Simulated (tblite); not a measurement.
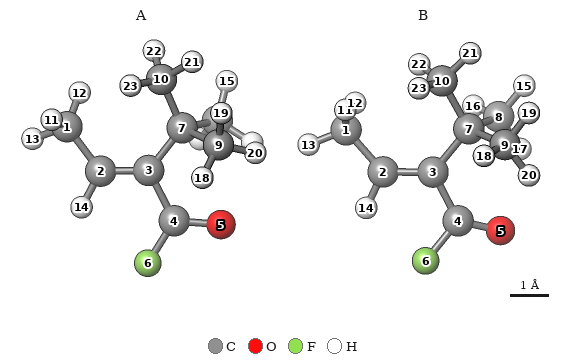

Two geometries of C$_{8}$H$_{13}$FO, drawn at one scale. One is the start of a relaxation, the other its converged end. Style: ball-and-stick. Shown at a tilt.

All numbers below come from GFN2-xTB geometry optimisation, gas phase (tblite). 

Question: Which one is relaxed?

Answer: Structure B is the relaxed one. The atom that moves furthest after the best rigid fit is H16 (0.92 Å). Largest moves by element: H 0.92 Å, O 0.41 Å, F 0.30 Å, C 0.23 Å. Near-neighbour distances that change, for instance: C3–C7 1.455 → 1.527 Å, C4–O5 1.250 → 1.186 Å, C2–C3 1.282 → 1.344 Å, C10–H21 1.150 → 1.088 Å. Among the angles between lasting bonds that change: C3–C4–O5 121.1° → 130.7°, C3–C4–F6 121.3° → 112.5°, C8–C7–C9 102.6° → 109.8°. Among other motions, groups turn about C7–C9 by about 45°, C7–C8 by about 40°, C1–C2 by about 30°. The energy falls by 1.629 eV in 142 geometry steps.
